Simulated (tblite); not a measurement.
**Frequency calculation of CH12OSi4**

- system: CH12OSi4
- method: GFN2-xTB harmonic vibrations, gas phase (tblite 0.8.0)

It belongs to a series of runs on one base structure; here: H on Si replaced by OCH3.

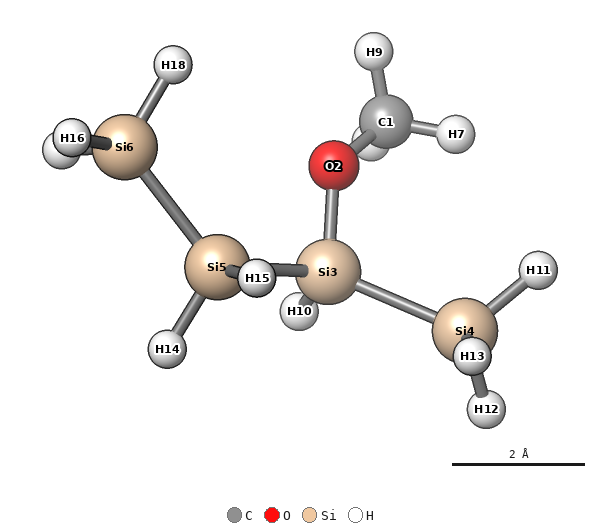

**Figure 1.** The input geometry (ball-and-stick view, seen at a tilt; atoms are numbered from 1 in the order of the input). Bond lengths as drawn: C–H 1.09 Å, C–O 1.39 Å, H–Si 1.47 to 1.49 Å, O–Si 1.64 Å and Si–Si 2.31 to 2.32 Å.

**The input**
```
{"job": {"kind": "ir", "xc": "GFN2-xTB", "basis": "xTB"}, "charge": 0, "multiplicity": 1}
C     -1.121404     2.170972     0.378537
O     -0.307086     1.074217     0.127213
Si    -0.555549    -0.483913     0.578104
Si    -2.613522    -1.264653    -0.169327
Si     1.439648    -1.313732    -0.236095
Si     3.213717     0.155954    -0.482494
H     -2.113905     2.031018    -0.058697
H     -1.236696     2.329144     1.453946
H     -0.655749     3.052161    -0.064275
H     -0.614911    -0.491774     2.063666
H     -3.496950    -0.213493    -0.699468
H     -3.408663    -1.941149     0.861384
H     -2.456205    -2.230094    -1.262973
H      1.815775    -2.444835     0.632951
H      1.175194    -1.996282    -1.518535
H      4.309532    -0.353296    -1.316559
H      3.824427     0.510937     0.804181
H      2.793586     1.415135    -1.103215
```

The first line tells a small driver script what to run in tblite; the rest is the geometry in Å.

Run as:
```bash
OMP_NUM_THREADS=1 python <driver script> task.json out
```

**Output**
```
mode    cm-1     km/mol
  1     -49.2      0.08
  2     -14.5      0.01
  3      20.1      0.02
  4      52.6      0.33
  5      88.7      0.48
  6      95.8      1.42
  7     100.8      0.17
  8     140.5      3.12
  9     188.3     12.09
 10     260.2      7.75
 11     330.2     24.73
 12     364.3      3.51
 13     419.5     38.74
 14     425.2     57.73
 15     439.2      2.04
 16     455.7      6.47
 17     461.2      4.75
 18     524.7     16.99
 19     561.6     24.35
 20     587.3   1210.99
 21     661.8     83.28
 22     695.4    126.91
 23     732.7     27.40
 24     782.5    809.66
 25     798.4    175.77
 26     813.7    108.59
 27     816.2    133.25
 28     824.8     66.05
 29     827.7    187.10
 30     850.0    219.95
 31    1123.3    154.81
 32    1137.6      8.19
 33    1149.4     26.04
 34    1421.8      0.15
 35    1488.5      4.31
 36    1494.4      1.29
 37    2017.7    241.30
 38    2120.4    299.53
 39    2135.2    211.69
 40    2181.0    344.40
 41    2209.0    349.32
 42    2215.2    253.59
 43    2221.8    559.88
 44    2223.1    150.06
 45    2238.1    283.73
 46    2941.9     39.76
 47    2957.1     40.42
 48    2992.8     28.71
```

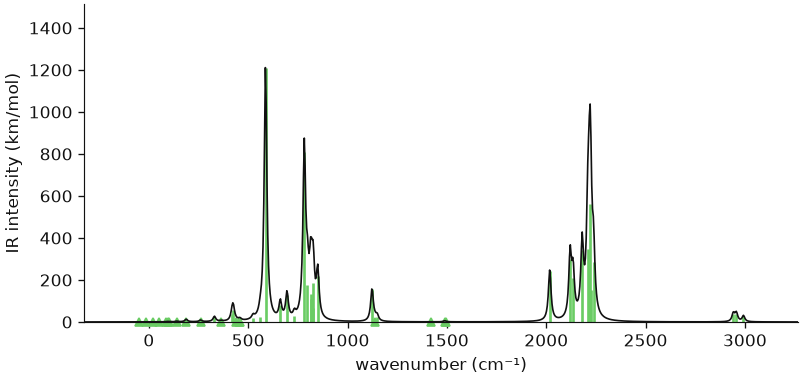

**Figure 2.** Harmonic infrared spectrum, unscaled: sticks (degenerate modes added up, dark ones marked on the axis) with a Lorentzian envelope of 16 cm⁻¹ full width, scaled to the tallest stick; imaginary modes are drawn at negative wavenumbers. 48 modes from 49i to 2993 cm⁻¹, 2 imaginary beyond 8i (49i, 14i cm⁻¹): not a minimum. The strongest line is at 587 cm⁻¹ (1211 km/mol).

**Results in brief**

| quantity | value |
| --- | --- |
| outcome | converged |
| total energy | −523.8816 eV |
| zero-point energy | 70.8890 kcal/mol |
| hardware | 1 CPU thread, shared host |
| wall time | 1.5 s |
| peak memory | 0.18 GiB |

Hardware: one thread of Arm Neoverse N1. The machine was shared with other jobs.
